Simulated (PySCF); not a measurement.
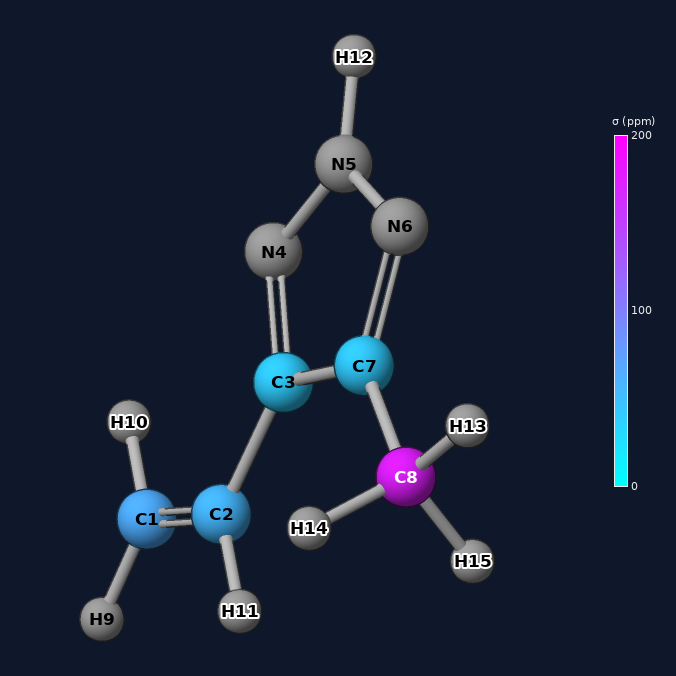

Atoms are coloured by their isotropic NMR shieldings (C only, the others grey). The computed structure is the end point of a GFN2-xTB optimisation. No frequency run is at hand to confirm it as a minimum. Method: GIAO PBE0/pcSseg-1 NMR shielding, non-relativistic, gas phase (PySCF 2.14.0).

### Which C atom is the most shielded (lowest chemical shift)?

C8 (175.0 ppm).

### Which C atom is the least shielded (highest chemical shift)?

C3 (38.4 ppm).

### How wide is the range of C shifts?

136.6 ppm.

Give the isotropic NMR shieldings of the C atoms atom by atom.

```
atom  σ (ppm)
  C1     63.2
  C2     56.0
  C3     38.4
  C7     40.2
  C8    175.0
```

The PBE0/pcSseg-1 NMR shielding run behind this (15 atoms in its input) took 29 s of wall time on one thread of Arm Neoverse V1, with a peak memory of 0.76 GiB. The host was shared, so the time is rough.
